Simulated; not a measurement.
# Geometry relaxation, with input and output: Au

Au (Fm-3m, 1 atom in the cell), computed with DFT, PBE, PAW with the program's default frozen-core files, scalar-relativistic, no spin polarisation.

The structure was built on a prototype by a generator; it need not be a known phase. It belongs to a series of runs on one base structure; here: cell relaxed at zero pressure. Figures and captions count atoms from 1; the log counts them from 0 in places.

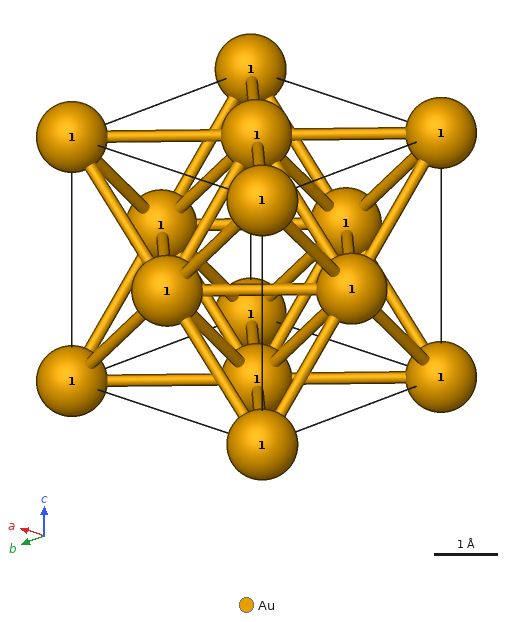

*The input geometry (ball-and-stick view of the cell 4 times as large as that of the calculation, set on its symmetry axes, seen at an oblique angle; atoms are numbered from 1 in the order of the input).*

### Summary

| quantity | value |
| --- | --- |
| outcome | converged |
| space group (tolerance 0.01 Å) | Fm-3m (225) |
| electrons treated | 19 |
| free energy | −13149.3326 eV |
| Fermi energy | 19.185 eV |
| pressure | 0.00 GPa |
| final volume | 17.97 Å³ |
| largest force (length of the vector) at the end | under 0.001 eV/Å |
| final cell | a = 2.940 Å, b = 2.940 Å, c = 2.940 Å, α = 60.00°, β = 60.00°, γ = 60.00° |
| hardware | 1 thread of Intel Xeon (Granite Rapids), 64 GiB of memory available, shared host |
| wall time | 3.3 s |
| peak memory | 0.36 GiB |

### Notes

Spin–orbit coupling is left out, which matters for Au.

### Input
```yaml
crystal:
  lattice:
    - [0.0, 2.0782718017, 2.0782718017]
    - [2.0782718017, 0.0, 2.0782718017]
    - [2.0782718017, 2.0782718017, 0.0]
  atoms:
    - { symbol: Au, position: [0.0, 0.0, 0.0] }
kpoints:
  mp_grid: { grid: [16, 16, 16] }
scf:
  occupations: { method: fermi_dirac, width: 0.1 }
hamiltonian:
  xc: pbe
  pseudopotentials: { kind: paw }
output:
  forces: true
  stress: true
relax:
  f_tol: 0.005
  max_steps: 40
  cell: {}
```

Run as:
```bash
dft run input.yaml --threads 1 --pin off --max-ram 3584MiB --backend cpu --events-out ev --progress --plain --runs-dir out
```

### Log
```
Engine: dft, x86_64-unknown-linux-gnu
Pseudopotentials: kind: paw
Pseudopotential: Au, paw, valence charge 19, recommended cutoff 420 eV (normal), Au.paw
Functional definition: PBE
  parameter kappa = 0.804
  parameter beta = 0.06672455060314922
  exchange = pbe_x(kappa = kappa, mu = beta*pi^2/3)
  correlation = pbe_c(beta = beta)
Crystal: 1 atoms, lattice volume = 17.953 Å³
Basis set: ecut = 420 eV, 339 PW (Γ), exchange–correlation on 40×40×40 points (8 copies of the dense FFT grid, shifted against one another)
Bands: 14, of which v1, the nominal top of the filled ones, is band 10 counted from 1 (9 counted from 0)
Symmetry: 48 space group operations
Space group: Fm-3m (ITA 225), of the structure as read, at distance tolerance 2.6e-5 Å
k-points: 145 of 4096
Non-local potential: Au, projectors of the file, l = 0: 3, l = 1: 2, l = 2: 2, l = 3: 1
PAW form: soft (Blöchl's): semilocal exchange-correlation on the pseudo side does not see the compensation charge
PAW one-centre angular grid: Au, 590 points (default); XC on 64 Gauss nodes
Initial density: superposition of atomic densities (neutral atoms: chi_scale 0, normalization atom), corrected by the library's trained network
Initial wavefunctions: pseudopotential atomic-orbital guess
Functional: x = pbe(κ = 0.804, μ = 0.2195149727645171), c = pbe(β = 0.06672455060314922)
SCF iter   1: F=—  HF=-13149.332081 eV  |F-HF|=—  |Δ(HF+E_count)|=         —  Δρ=1.44e-3  dr2=5.49e-5  ethr=1.77e-3  ⟨swp⟩=4.7  Hψ=10198  notcnv=0
preconditioner: auto → none  [metal: Δε(μ)=0.060 eV  Ē_g=15.516 eV  σ=0.100 eV  W_gap=0.15  n_scr=8 (ndim 8)  ℏωp=29.1 eV  f_vac=0.000  D(μ)=0.29/eV (n_scr^D=0)  sad-step TF]
SCF iter   2: F=—  HF=-13149.332471 eV  |F-HF|=—  |Δ(HF+E_count)|=   3.90e-4  Δρ=8.09e-4  dr2=1.95e-5  ethr=2.89e-7  ⟨swp⟩=2.2  Hψ=4613  notcnv=0
SCF iter   3: F=—  HF=-13149.332557 eV  |F-HF|=—  |Δ(HF+E_count)|=   8.59e-5  Δρ=5.23e-5  dr2=2.62e-7  ethr=1.02e-7  ⟨swp⟩=2.0  Hψ=2827  notcnv=0
iter 4 did not close the SCF: its close was put off for the readings that it lacked (scf_convergence_deferred on its scf_iter line)
SCF iter   4: F=-13149.332557 eV  HF=-13149.332557 eV  |F-HF|=5.66e-8  |Δ(HF+E_count)|=   5.98e-9  Δρ=2.71e-5  dr2=9.82e-8  ethr=1.38e-9  ⟨swp⟩=2.8  Hψ=3383  notcnv=0
iter 5 did not close the SCF: its close was put off for the readings that it lacked (scf_convergence_deferred on its scf_iter line)
SCF iter   5: F=-13149.332557 eV  HF=-13149.332557 eV  |F-HF|=9.44e-9  |Δ(HF+E_count)|=   1.00e-8  Δρ=1.10e-5  dr2=1.57e-8  ethr=5.17e-10  ⟨swp⟩=1.9  Hψ=2670  notcnv=0
SCF iter   6: F=-13149.332557 eV  HF=-13149.332557 eV  |F-HF|=2.89e-10  |Δ(HF+E_count)|=   1.88e-9  Δρ=2.44e-6  dr2=5.87e-10  ethr=8.25e-11  ⟨swp⟩=2.0  Hψ=6180  notcnv=0
SCF 1 converged in 6 iterations: F = -13149.332557 eV  dr2 = 5.87e-10
  greatest PAW one-centre occupation: 1.000 electrons in one spin orbital (limit 2), on the Au atom at site 0 (counted from 0), in its partial waves of l = 0
relax step   1: F+E_penalty+E_count = -13149.33255689 eV  Δ(F+E_penalty+E_count) = +0.000e0 eV  max|allowed force component| = 0.000e0 eV/Å  Δτ_max = 0.0000 Å  P = +0.134 GPa  Ω = 17.953 Å³  (6 SCF iters, dr2 threshold 1.00e-7 eV, accepted)
Crystal: 1 atoms, lattice volume = 17.999 Å³
Initial density: handed on by an earlier stage of this run
Initial wavefunctions: those handed on with the density
iter 1 solved again at ethr=1.91e-8 eV; its pass at ethr=3.10e-3 eV (dr2=3.63e-6 eV) is discarded
SCF iter   1: F=—  HF=-13149.332530 eV  |F-HF|=—  |Δ(HF+E_count)|=         —  Δρ=1.76e-4  dr2=6.14e-6  ethr=1.91e-8  ⟨swp⟩=2.0  Hψ=13233  notcnv=0
preconditioner: auto → none  [metal: Δε(μ)=0.069 eV  Ē_g=15.492 eV  σ=0.100 eV  W_gap=0.17  n_scr=8 (ndim 8)  ℏωp=29.0 eV  f_vac=0.000  D(μ)=0.29/eV (n_scr^D=0)]
SCF iter   2: F=—  HF=-13149.332529 eV  |F-HF|=—  |Δ(HF+E_count)|=   1.69e-6  Δρ=7.93e-5  dr2=5.06e-7  ethr=1.91e-8  ⟨swp⟩=2.0  Hψ=2846  notcnv=0
SCF iter   3: F=—  HF=-13149.332529 eV  |F-HF|=—  |Δ(HF+E_count)|=   1.43e-7  Δρ=3.10e-5  dr2=8.37e-8  ethr=2.36e-10  ⟨swp⟩=4.2  Hψ=6212  notcnv=0
SCF iter   4: F=-13149.332529 eV  HF=-13149.332529 eV  |F-HF|=3.27e-10  |Δ(HF+E_count)|=   5.40e-9  Δρ=6.14e-6  dr2=2.79e-9  ethr=2.36e-10  ⟨swp⟩=3.0  Hψ=5391  notcnv=0
SCF 2 converged in 4 iterations: F = -13149.332529 eV  dr2 = 2.79e-9
relax step   2: F+E_penalty+E_count = -13149.33252857 eV  Δ(F+E_penalty+E_count) = +2.833e-5 eV  max|allowed force component| = 0.000e0 eV/Å  Δτ_max = 0.0000 Å  P = -0.224 GPa  Ω = 17.999 Å³  energy of the carried Pulay correction = -1.524e-5 eV  (4 SCF iters, dr2 threshold 4.49e-8 eV, rejected (line search))
Crystal: 1 atoms, lattice volume = 17.970 Å³
iter 1 solved again at ethr=7.10e-9 eV; its pass at ethr=3.10e-3 eV (dr2=1.35e-6 eV) is discarded
SCF iter   1: F=—  HF=-13149.332559 eV  |F-HF|=—  |Δ(HF+E_count)|=         —  Δρ=1.07e-4  dr2=2.28e-6  ethr=7.10e-9  ⟨swp⟩=2.0  Hψ=13233  notcnv=0
preconditioner: auto → none  [metal: Δε(μ)=0.063 eV  Ē_g=15.506 eV  σ=0.100 eV  W_gap=0.16  n_scr=8 (ndim 8)  ℏωp=29.1 eV  f_vac=0.000  D(μ)=0.29/eV (n_scr^D=0)]
SCF iter   2: F=—  HF=-13149.332558 eV  |F-HF|=—  |Δ(HF+E_count)|=   7.52e-7  Δρ=4.70e-5  dr2=1.82e-7  ethr=7.10e-9  ⟨swp⟩=2.0  Hψ=2843  notcnv=0
SCF iter   3: F=—  HF=-13149.332558 eV  |F-HF|=—  |Δ(HF+E_count)|=   5.47e-8  Δρ=1.81e-5  dr2=2.84e-8  ethr=9.57e-10  ⟨swp⟩=2.8  Hψ=3422  notcnv=0
SCF iter   4: F=—  HF=-13149.332558 eV  |F-HF|=—  |Δ(HF+E_count)|=   2.80e-9  Δρ=3.13e-6  dr2=7.21e-10  ethr=1.50e-10  ⟨swp⟩=1.2  Hψ=2084  notcnv=0
SCF iter   5: F=-13149.332558 eV  HF=-13149.332558 eV  |F-HF|=7.28e-12  |Δ(HF+E_count)|=  1.86e-10  Δρ=2.79e-7  dr2=4.31e-12  ethr=1.00e-12  ⟨swp⟩=3.2  Hψ=8842  notcnv=0
SCF 3 converged in 5 iterations: F = -13149.332558 eV  dr2 = 4.31e-12
relax step   3: F+E_penalty+E_count = -13149.33255836 eV  Δ(F+E_penalty+E_count) = -1.465e-6 eV  max|allowed force component| = 0.000e0 eV/Å  Δτ_max = 0.0000 Å  P = -0.001 GPa  Ω = 17.970 Å³  energy of the carried Pulay correction = -5.700e-6 eV  (5 SCF iters, accepted)
Initial wavefunctions: pseudopotential atomic-orbital guess (no wavefunctions were taken with the density)
iter 1 solved again at ethr=2.98e-10 eV; its pass at ethr=3.10e-3 eV (dr2=5.65e-8 eV) is discarded
SCF iter   1: F=—  HF=-13149.332562 eV  |F-HF|=—  |Δ(HF+E_count)|=         —  Δρ=1.73e-6  dr2=8.34e-11  ethr=2.98e-10  ⟨swp⟩=4.1  Hψ=17396  notcnv=0
preconditioner: auto → none  [metal: Δε(μ)=0.064 eV  Ē_g=15.507 eV  σ=0.100 eV  W_gap=0.16  n_scr=8 (ndim 8)  ℏωp=29.1 eV  f_vac=0.000  D(μ)=0.29/eV (n_scr^D=0)]
SCF iter   2: F=—  HF=-13149.332562 eV  |F-HF|=—  |Δ(HF+E_count)|=   1.68e-7  Δρ=8.26e-7  dr2=1.85e-11  ethr=1.00e-12  ⟨swp⟩=2.3  Hψ=2811  notcnv=0
SCF iter   3: F=-13149.332562 eV  HF=-13149.332562 eV  |F-HF|=7.28e-12  |Δ(HF+E_count)|=  1.82e-11  Δρ=1.65e-7  dr2=4.12e-12  ethr=1.00e-12  ⟨swp⟩=5.0  Hψ=7449  notcnv=0
SCF 4 converged in 3 iterations: F = -13149.332562 eV  dr2 = 4.12e-12
relax step   4: F+E_penalty+E_count = -13149.33256204 eV  Δ(F+E_penalty+E_count) = -3.676e-6 eV  max|allowed force component| = 0.000e0 eV/Å  Δτ_max = 0.0000 Å  P = -0.001 GPa  Ω = 17.970 Å³  stress off target by 5.63e-4 GPa  SCF on the basis re-selected at this cell (its energy is not comparable with the rows above)  (3 SCF iters)
```

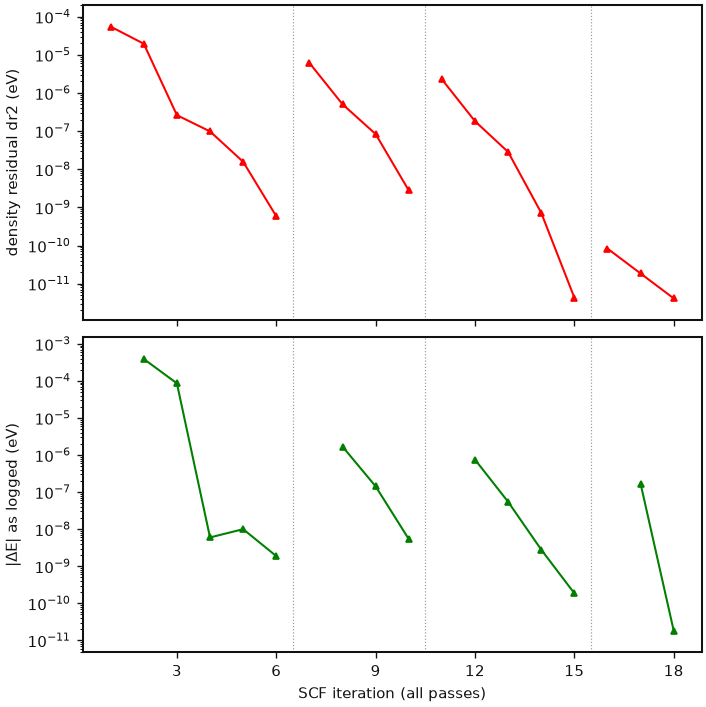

*Convergence of the self-consistent field: density residual dr2 and size of the energy change against the SCF iteration. The dotted lines part the SCF passes of the relaxation: geometry steps, rejected trials and re-solves on a re-selected basis.*

The passes take 6, 4, 5 and 3 iterations.

```
basis re-selected at this cell: Δ(F+E_penalty+E_count) = -3.676e-6 eV, ΔP = -0.000 GPa vs the last step (what re-selecting the basis moved, of the pressure what is left beyond the Pulay correction that the steps carried, after the strain that the cell walked since its last selection, with what the two solves' SCF thresholds leave and, on support functions, any second-order correction that the steps lacked; it is no measure of the basis error at this ecutwfc). This SCF's stress stands 5.63e-4 GPa from its target on what of the cell is left free (relax.cell.stress_tol is 5.00e-2 GPa) and its largest allowed force component is 0.00e0 eV/Å (relax.f_tol is 5.00e-3 eV/Å): within both
SCF converged after 3 iterations
Free energy (F): -13149.332562 eV
Harris-Foulkes:  -13149.332562 eV  (|F-HF|=7.28e-12)
Internal energy: -13149.322927 eV  (E = F + TS)
E sigma→0 (E₀):  -13149.327744 eV
Entropy (-TS):   -0.009635 eV (-9.635 meV/atom)
Fermi energy:    19.184756 eV
--- Per-component energies (eV) ---
  E_band       = -229.674096
  E_kinetic    = 604.097799
  E_local      = -1782.878545  (includes V_loc(G=0)·N_el)
  E_nonlocal   = 74.377755
  E_hartree    = 755.539585
  E_xc         = -227.657788
  E_vxc        = -274.753753  (∫ρ·V_xc dr)
  E_paw        = -9706.750449  (= ΣΔE_a)
  E_vpaw       = -361.598016  (= ΣTr[D̂ρ^β])
  E_aug_tail   = 0.001385  (compensation charges beyond the density's cutoff)
  E_ewald      = -2866.052668
  E_smearing   = -0.009635  (= −TS)
  E_closure    = -0.000000  (closes the sum)
  Σ components = -13149.332562   (vs F -13149.332562, Δ=0.00e0)
--- Forces (eV/Å), atoms counted from 1 ---
  atom   1  Au     0.00000000     0.00000000     0.00000000
  max |Σ_I F_I| component: 1.81e-31 eV/Å
--- Stress (GPa, compression-positive) ---
       -0.000563      -0.000000       0.000000
       -0.000000      -0.000563      -0.000000
       -0.000000      -0.000000      -0.000563
  P = ⅓ Tr σ = -0.0006 GPa (-0.006 kbar)
--- Relaxed structure (3 steps of the walk, 2 accepted, 1 SCFs on fresh bases) ---
  F+E_penalty+E_count = -13149.33256204 eV   max|allowed force component| = 0.000e0 eV/Å   (the final SCF, on the basis selected at the relaxed cell)
  cell:  # Å, volume = 17.9702 Å³
    - [-9.872283313735207e-35, 2.078935995303817, 2.078935995303817]
    - [2.078935995303817, 6.687675793175461e-35, 2.078935995303817]
    - [2.078935995303817, 2.078935995303817, 1.019074406579118e-34]
  atoms:
    - { symbol: Au, position: [0.0, 0.0, 0.0] }
```

### Trajectory as extended XYZ (Å, eV, eV/Å), 4 frames, from step=1 to step=4
```
1
Lattice="0.0000 2.0783 2.0783 2.0783 0.0000 2.0783 2.0783 2.0783 0.0000" Properties=species:S:1:pos:R:3:forces:R:3 step=1 energy=-13149.33256 pressure_GPa=0.13
Au    0.0000    0.0000    0.0000    0.0000   0.0000   0.0000
1
Lattice="0.0000 2.0800 2.0800 2.0800 0.0000 2.0800 2.0800 2.0800 0.0000" Properties=species:S:1:pos:R:3:forces:R:3 step=2 energy=-13149.33253 pressure_GPa=-0.22 accepted=F
Au    0.0000    0.0000    0.0000    0.0000   0.0000   0.0000
1
Lattice="0.0000 2.0789 2.0789 2.0789 0.0000 2.0789 2.0789 2.0789 0.0000" Properties=species:S:1:pos:R:3:forces:R:3 step=3 energy=-13149.33256 pressure_GPa=-0.00
Au    0.0000    0.0000    0.0000    0.0000   0.0000   0.0000
1
Lattice="0.0000 2.0789 2.0789 2.0789 0.0000 2.0789 2.0789 2.0789 0.0000" Properties=species:S:1:pos:R:3:forces:R:3 step=4 energy=-13149.33256 pressure_GPa=-0.00
Au    0.0000    0.0000    0.0000    0.0000   0.0000   0.0000
```
